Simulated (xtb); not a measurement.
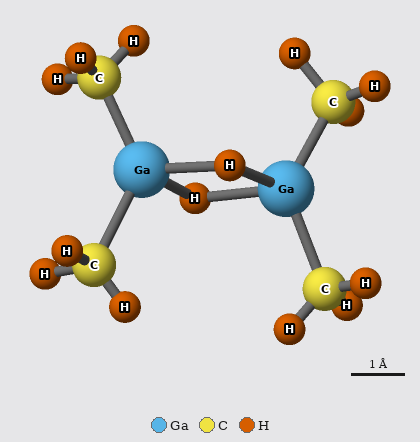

**Figure 1.** The input geometry (ball-and-stick view, seen at a tilt). Sticks mark near contacts.

## Geometry relaxation of C4H14Ga2 (part 1 of 5)

System: C4H14Ga2.
Method: GFN1-xTB (xtb 6.7.1 later snapshot).

### Output
```
* xtb version 6.7.1
   ID    Z sym.   atoms
    1   31 Ga     1, 5
    2    6 C      2, 3, 6, 7
    3    1 H      4, 8-20

           -------------------------------------------------
          |                Calculation Setup                |
           -------------------------------------------------

          program call               : xtb mol.xyz --gfn 1 --opt extreme
          coordinate file            : mol.xyz
          omp threads                :                     1

molecular fragmentation (1/2 indicates fragments):
11111112111111111111
# atoms in fragment 1/2:    19     1
 fragment masses (1/2) :      200.59        1.01
CMA distance (Bohr)    :   2.278
constraining FC (au)   :  0.0500

           -------------------------------------------------
          |                 G F N 1 - x T B                 |
           -------------------------------------------------

      * Hamiltonian:
        H0-scaling (s, p, d)           1.850000    2.250000    2.000000
        zeta-weighting                 0.000000
      * Dispersion:
        s8                             2.400000
        a1                             0.630000
        a2                             5.000000
        s9                             0.000000
      * Repulsion:
        kExp                           1.500000
        rExp                           1.000000
      * Coulomb:
        alpha                          2.000000
        third order                    atomic
        anisotropic                    false
      * Halogen bond correction:
        rad-scale                      1.300000
        damping                        0.440000

          ...................................................
          :                      SETUP                      :
          :.................................................:
          :  # basis functions                  64          :
          :  # atomic orbitals                  62          :
          :  # shells                           42          :
          :  # electrons                        36          :
          :  # halogen bonds                     0          :
          :  max. iterations                   250          :
          :  Hamiltonian                  GFN1-xTB          :
          :  restarted?                      false          :
          :  GBSA solvation                  false          :
          :  PC potential                    false          :
          :  electronic temp.          300.0000000     K    :
          :  accuracy                    1.0000000          :
          :  -> integral cutoff          0.2500000E+02      :
          :  -> integral neglect         0.1000000E-07      :
          :  -> SCF convergence          0.1000000E-05 Eh   :
          :  -> wf. convergence          0.2000000E-04 e    :
          :  Broyden damping             0.4000000          :
          :  net charge                          0          :
          :  unpaired electrons                  0          :
          ...................................................

 iter      E             dE          RMSdq      gap      omega  full diag
   1    -18.8000784 -0.188001E+02  0.719E+00    4.93       0.0  T
   2    -18.8153567 -0.152784E-01  0.440E+00    4.90       1.0  T
   3    -18.8161390 -0.782284E-03  0.360E-01    4.89       1.0  T
   4    -18.8168375 -0.698433E-03  0.679E-02    4.87       1.0  T
   5    -18.8168783 -0.408730E-04  0.158E-02    4.89       1.4  T
   6    -18.8168796 -0.125519E-05  0.428E-03    4.89       5.2  T
   7    -18.8168797 -0.732390E-07  0.638E-04    4.89      35.1  T
   8    -18.8168797 -0.150485E-08  0.263E-04    4.89      85.1  T
   9    -18.8168797 -0.309591E-09  0.262E-05    4.89     853.0  T
  10    -18.8168797 -0.149214E-11  0.831E-06    4.89    2689.3  T

   *** convergence criteria satisfied after 10 iterations ***

         #    Occupation            Energy/Eh            Energy/eV
      -------------------------------------------------------------
         1        2.0000           -0.6149097             -16.7325
       ...           ...                  ...                  ...
        12        2.0000           -0.4956978             -13.4886
        13        2.0000           -0.4929764             -13.4146
        14        2.0000           -0.4853905             -13.2081
        15        2.0000           -0.4324898             -11.7686
        16        2.0000           -0.4233157             -11.5190
        17        2.0000           -0.4097651             -11.1503
        18        2.0000           -0.4015129             -10.9257 (HOMO)
        19                         -0.2219710              -6.0401 (LUMO)
        20                         -0.1620143              -4.4086
        21                         -0.1542848              -4.1983
        22                         -0.1466383              -3.9902
        23                         -0.1305401              -3.5522
       ...                                ...                  ...
        62                          1.4127198              38.4421
      -------------------------------------------------------------
                  HL-Gap            0.1795419 Eh            4.8856 eV
             Fermi-level           -0.3117420 Eh           -8.4829 eV

 SCC (total)                   0 d,  0 h,  0 min,  0.020 sec
 SCC setup                      ...        0 min,  0.000 sec (  0.624%)
 Dispersion                     ...        0 min,  0.000 sec (  0.277%)
 classical contributions        ...        0 min,  0.000 sec (  0.092%)
 integral evaluation            ...        0 min,  0.004 sec ( 22.042%)
 iterations                     ...        0 min,  0.006 sec ( 30.954%)
 molecular gradient             ...        0 min,  0.009 sec ( 45.120%)
 printout                       ...        0 min,  0.000 sec (  0.815%)

         :::::::::::::::::::::::::::::::::::::::::::::::::::::
         ::                     SUMMARY                     ::
         :::::::::::::::::::::::::::::::::::::::::::::::::::::
         :: total energy             -18.556112896348 Eh    ::
         :: gradient norm              0.256299641301 Eh/a0 ::
         :: HOMO-LUMO gap              4.885582695275 eV    ::
         ::.................................................::
         :: SCC energy               -18.816879654809 Eh    ::
         :: -> electrostatic           0.007821834328 Eh    ::
         :: repulsion energy           0.267669353929 Eh    ::
         :: dispersion energy         -0.006902595468 Eh    ::
         :: halogen bond corr.         0.000000000000 Eh    ::
         :: add. restraining           0.000000000000 Eh    ::
         :: total charge              -0.000000000000 e     ::
         :::::::::::::::::::::::::::::::::::::::::::::::::::::

      -----------------------------------------------------------
     |                   =====================                   |
     |                        A N C O P T                        |
     |                   =====================                   |
     |               Approximate Normal Coordinate               |
     |                Rational Function Optimizer                |
      -----------------------------------------------------------

          ...................................................
          :                      SETUP                      :
          :.................................................:
          :   optimization level           extreme          :
          :   max. optcycles                   400          :
          :   ANC micro-cycles                  20          :
          :   degrees of freedom                54          :
          :.................................................:
          :   RF solver                   davidson          :
          :   write xtbopt.log                true          :
          :   linear?                        false          :
          :   energy convergence         0.5000000E-07 Eh   :
          :   grad. convergence          0.5000000E-04 Eh/α :
          :   maximum RF displ.          1.0000000          :
          :   Hlow (freq-cutoff)         0.1000000E-01      :
          :   Hmax (freq-cutoff)         5.0000000          :
          :   S6 in model hess.         20.0000000          :
          ...................................................

generating ANC from exact Hessian ...
Using Lindh-Hessian (1995)
 Shifting diagonal of input Hessian by    1.0046321377977056E-002
 Lowest  eigenvalues of input Hessian
    0.010000    0.000000    0.000000    0.000000    0.000000    0.000000
    0.000000    0.010097    0.010589    0.010656    0.010964    0.010984
    0.011338    0.011662    0.011721    0.011845    0.012208    0.012659
 Highest eigenvalues
    0.967831    1.133564    1.143065    1.214573    1.304051    1.481854

........................................................................
.............................. CYCLE    1 ..............................
........................................................................

 iter      E             dE          RMSdq      gap      omega  full diag
   1    -18.8168797 -0.188169E+02  0.137E-06    4.89       0.0  T
   2    -18.8168797  0.390799E-13  0.707E-07    4.89   31618.3  T
   3    -18.8168797  0.355271E-14  0.180E-07    4.89  100000.0  T
     SCC iter.                  ...        0 min,  0.002 sec
     gradient                   ...        0 min,  0.009 sec
 * total energy  :   -18.5561129 Eh     change       -0.3197442E-12 Eh
   gradient norm :     0.2562996 Eh/α   predicted     0.0000000E+00 (-100.00%)
   displ. norm   :     0.3693430 α      lambda       -0.6990390E-01
   maximum displ.:     0.1225379 α      in ANC's #53, #34, #47, ...

........................................................................
.............................. CYCLE    2 ..............................
........................................................................

 iter      E             dE          RMSdq      gap      omega  full diag
   1    -18.8183915 -0.188184E+02  0.194E-01    5.07       0.0  T
   2    -18.8189222 -0.530647E-03  0.780E-02    5.08       1.0  T
   3    -18.8189394 -0.172432E-04  0.370E-02    5.08       1.0  T
   4    -18.8189408 -0.136607E-05  0.795E-03    5.08       2.8  T
   5    -18.8189409 -0.157282E-06  0.261E-03    5.08       8.6  T
   6    -18.8189409 -0.104696E-07  0.404E-04    5.08      55.3  T
   7    -18.8189409 -0.681993E-09  0.493E-05    5.08     453.4  T
   8    -18.8189409 -0.575184E-11  0.154E-05    5.08    1454.4  T
     SCC iter.                  ...        0 min,  0.005 sec
     gradient                   ...        0 min,  0.009 sec
 * total energy  :   -18.6011137 Eh     change       -0.4500077E-01 Eh
   gradient norm :     0.0770214 Eh/α   predicted    -0.3972276E-01 ( -11.73%)
   displ. norm   :     0.2715309 α      lambda       -0.1291811E-01
   maximum displ.:     0.0947730 α      in ANC's #16, #39, #30, ...

........................................................................
.............................. CYCLE    3 ..............................
........................................................................

 iter      E             dE          RMSdq      gap      omega  full diag
   1    -18.8232546 -0.188233E+02  0.898E-02    5.18       0.0  T
   2    -18.8233672 -0.112609E-03  0.407E-02    5.17       1.0  T
   3    -18.8233702 -0.298730E-05  0.198E-02    5.17       1.1  T
   4    -18.8233704 -0.248703E-06  0.330E-03    5.17       6.8  T
   5    -18.8233705 -0.380100E-07  0.123E-03    5.17      18.1  T
   6    -18.8233705 -0.346058E-08  0.178E-04    5.17     125.6  T
   7    -18.8233705 -0.107832E-09  0.335E-05    5.17     667.4  T
     SCC iter.                  ...        0 min,  0.004 sec
     gradient                   ...        0 min,  0.009 sec
 * total energy  :   -18.6081046 Eh     change       -0.6990889E-02 Eh
   gradient norm :     0.0145490 Eh/α   predicted    -0.6935279E-02 (  -0.80%)
   displ. norm   :     0.1502669 α      lambda       -0.9457749E-03
   maximum displ.:     0.0806474 α      in ANC's #13, #16, #14, ...

........................................................................
.............................. CYCLE    4 ..............................
........................................................................

 iter      E             dE          RMSdq      gap      omega  full diag
   1    -18.8206108 -0.188206E+02  0.349E-02    5.22       0.0  T
   2    -18.8206295 -0.186521E-04  0.132E-02    5.21       1.7  T
   3    -18.8206302 -0.709197E-06  0.547E-03    5.21       4.1  T
   4    -18.8206302 -0.141039E-07  0.172E-03    5.21      13.0  T
   5    -18.8206302 -0.326530E-08  0.323E-04    5.21      69.1  T
   6    -18.8206302 -0.232109E-09  0.433E-05    5.21     516.3  T
   7    -18.8206302 -0.119691E-10  0.342E-06    5.21    6544.8  T
     SCC iter.                  ...        0 min,  0.004 sec
     gradient                   ...        0 min,  0.009 sec
 * total energy  :   -18.6084062 Eh     change       -0.3016698E-03 Eh
   gradient norm :     0.0075184 Eh/α   predicted    -0.4835685E-03 (  60.30%)
   displ. norm   :     0.1234069 α      lambda       -0.5167399E-03
   maximum displ.:     0.0820478 α      in ANC's #13, #10, #4, ...

........................................................................
.............................. CYCLE    5 ..............................
........................................................................

 iter      E             dE          RMSdq      gap      omega  full diag
   1    -18.8197761 -0.188198E+02  0.327E-02    5.19       0.0  T
   2    -18.8197906 -0.144984E-04  0.951E-03    5.19       2.4  T
   3    -18.8197910 -0.457447E-06  0.333E-03    5.19       6.7  T
   4    -18.8197911 -0.106527E-07  0.120E-03    5.19      18.6  T
   5    -18.8197911 -0.112236E-08  0.301E-04    5.19      74.2  T
   6    -18.8197911 -0.210338E-09  0.298E-05    5.19     751.3  T
   7    -18.8197911 -0.646239E-11  0.113E-06    5.19   19753.4  T
     SCC iter.                  ...        0 min,  0.004 sec
     gradient                   ...        0 min,  0.009 sec
 * total energy  :   -18.6085824 Eh     change       -0.1761501E-03 Eh
   gradient norm :     0.0056396 Eh/α   predicted    -0.2623091E-03 (  48.91%)
   displ. norm   :     0.0518762 α      lambda       -0.1356086E-03
   maximum displ.:     0.0262731 α      in ANC's #13, #12, #11, ...

........................................................................
.............................. CYCLE    6 ..............................
........................................................................

 iter      E             dE          RMSdq      gap      omega  full diag
   1    -18.8212345 -0.188212E+02  0.115E-02    5.20       0.0  T
   2    -18.8212361 -0.162149E-05  0.350E-03    5.20       6.4  T
   3    -18.8212361 -0.322195E-07  0.165E-03    5.20      13.6  T
   4    -18.8212361 -0.200425E-08  0.442E-04    5.20      50.6  T
   5    -18.8212361 -0.194294E-09  0.101E-04    5.20     222.1  T
   6    -18.8212361 -0.372928E-10  0.143E-05    5.20    1561.1  T
     SCC iter.                  ...        0 min,  0.004 sec
     gradient                   ...        0 min,  0.009 sec
 * total energy  :   -18.6086484 Eh     change       -0.6603121E-04 Eh
   gradient norm :     0.0018714 Eh/α   predicted    -0.6799024E-04 (   2.97%)
   displ. norm   :     0.0429012 α      lambda       -0.2404069E-04
   maximum displ.:     0.0226472 α      in ANC's #3, #13, #10, ...

........................................................................
.............................. CYCLE    7 ..............................
........................................................................
```

Run time: the xtb run behind this (20 atoms in its input) took 0.42 s (wall time) on one thread of Arm Neoverse V1. Launch command: `xtb mol.xyz --gfn 1 --opt extreme > mol.out 2> xtb.err`. The host was shared with other jobs.
